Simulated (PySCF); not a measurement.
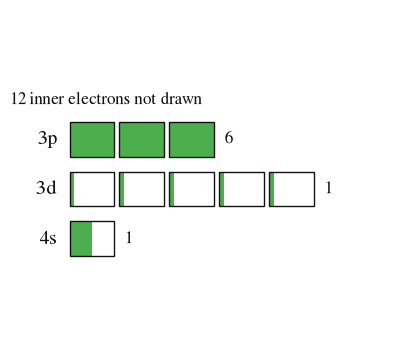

Figure 1. The outer shells of the nominal configuration: a box for each of the 2l + 1 orbitals, shaded by the share of the shell that is filled, with the electron count at the right.

Atomic calculation, with input and output: Sc⁺

Sc⁺, configuration 1s2 2s2 2p6 3s2 3p6 3d1 4s1, multiplicity 3. Computed at this level: unrestricted r2SCAN, STO-3G, non-relativistic, point nucleus (PySCF).

The program's output (extracts):
```
damping factor = 0
level_shift factor = 0
DIIS = <class 'pyscf.scf.diis.CDIIS'>
diis_start_cycle = 1
diis_space = 10
diis_damp = 0
SCF conv_tol = 1e-09
SCF conv_tol_grad = None
number electrons alpha = 11  beta = 9
XC functionals = R2SCAN
    J. W. Furness, A. D. Kaplan, J. Ning, J. P. Perdew, and J. Sun.,  J. Phys. Chem. Lett. 11, 8208-8215 (2020)
    J. W. Furness, A. D. Kaplan, J. Ning, J. P. Perdew, and J. Sun.,  J. Phys. Chem. Lett. 11, 9248-9248 (2020)
    J. W. Furness, A. D. Kaplan, J. Ning, J. P. Perdew, and J. Sun.,  J. Phys. Chem. Lett. 11, 8208-8215 (2020)
    J. W. Furness, A. D. Kaplan, J. Ning, J. P. Perdew, and J. Sun.,  J. Phys. Chem. Lett. 11, 9248-9248 (2020)
cycle= 1 E= -752.542643802457  delta_E= -0.000644  |g|= 0.00168  |ddm|= 0.044
cycle= 2 E= -752.54265489264  delta_E= -1.11e-05  |g|= 0.000418  |ddm|= 0.011
cycle= 3 E= -752.542655814468  delta_E= -9.22e-07  |g|= 5.92e-05  |ddm|= 0.00374
cycle= 4 E= -752.542655830811  delta_E= -1.63e-08  |g|= 5.13e-06  |ddm|= 0.00053
cycle= 5 E= -752.542655830885  delta_E= -7.45e-11  |g|= 1.38e-07  |ddm|= 3.6e-05
converged SCF energy = -752.542655830885  <S^2> = 2.0004666  2S+1 = 3.000311
```

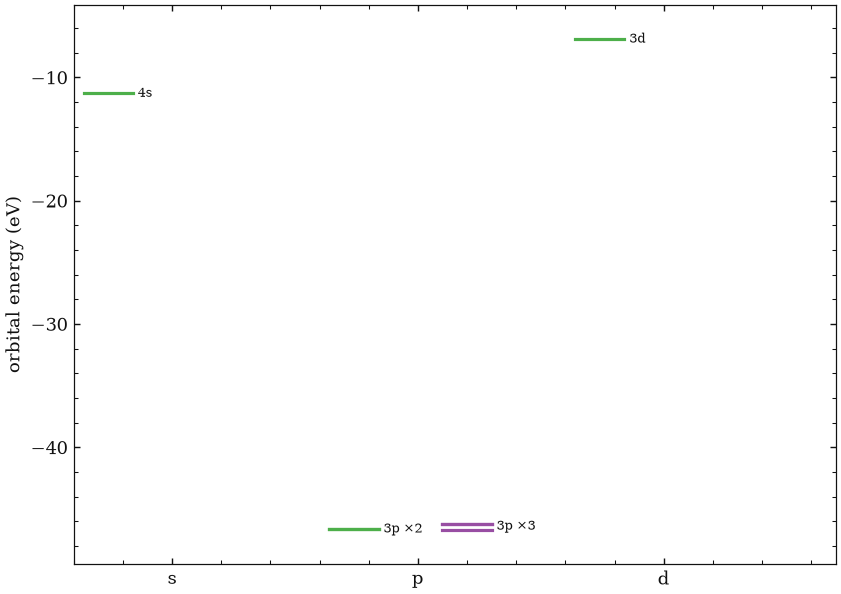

Figure 2. Orbital energies of the mean field, from the top down to −46.7 eV, by angular momentum, α spin at the left of each column and β at the right; ×n counts the orbitals under one label. Empty levels that the record names by l alone aren't drawn. The highest filled orbital is 3d α at −6.89 eV, the lowest empty one s β at −7.61 eV.

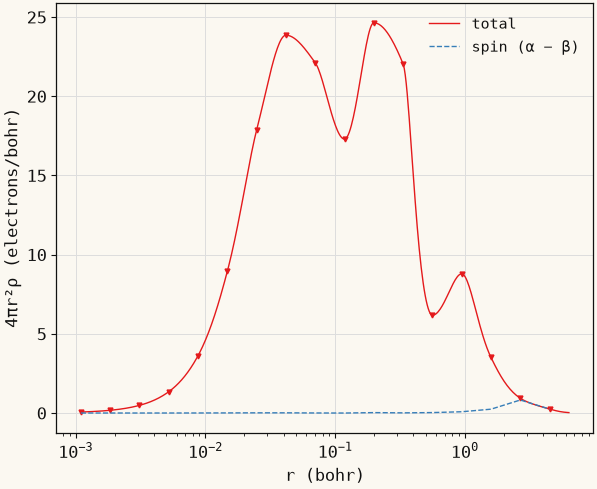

Figure 3. Spherically averaged radial density 4πr²ρ of the mean field and its spin part; markers are the stored points, which are sparse, and the line is a monotone interpolation between them. The largest stored value is 24.6 electrons/bohr at r = 0.20 bohr. Root-mean-square radii of the shells: 2p 0.345, 2s 0.370, 3s 1.19, 3p 1.24, 4s 3.11, 3d 3.40 bohr.

Input:
```python
from pyscf import gto, scf, dft, mp, cc
import basis_set_exchange as bse
mol = gto.M(atom="Sc 0 0 0", charge=1, spin=2, symmetry="D2h",
            basis=gto.basis.parse(bse.get_basis("STO-3G", elements=["Sc"], fmt="nwchem", header=False)))
mf = dft.UKS(mol, xc="R2SCAN")
mf.irrep_nelec = {'Ag': (4, 3), 'B1g': (1, 0), 'B1u': (2, 2), 'B2u': (2, 2), 'B3u': (2, 2)}
mf.kernel()
```

The script is an equivalent of what the driver set up; the driver started from orbitals of its own, so the log can be shorter than this script's would be, and it computed the properties (radii, ⟨L²⟩, response) afterwards. It held the occupations shell by shell, which the script's counts by irreducible representation don't always enforce.

Launched within a batch (the task file carries these settings):
```bash
OMP_NUM_THREADS=1 python <driver script> TASK.json OUT
```

Outcome:

| quantity | value |
| --- | --- |
| outcome | converged |
| total energy | −752.542656 hartree |
| kinetic energy | 748.590180 hartree |
| ⟨S²⟩ | 2.000 |
| ⟨L²⟩ | 6.01 |
| SCF iterations | 5 |
| hardware | 1 thread of Arm Neoverse N1, 40 GiB of memory available, shared host |
| wall time | 0.62 s |

What is odd here:

One thing in this input was made odd on purpose: minimal basis. The program ran to the end. Its numbers are those of this setting; this run alone doesn't show how far the oddity moves them.
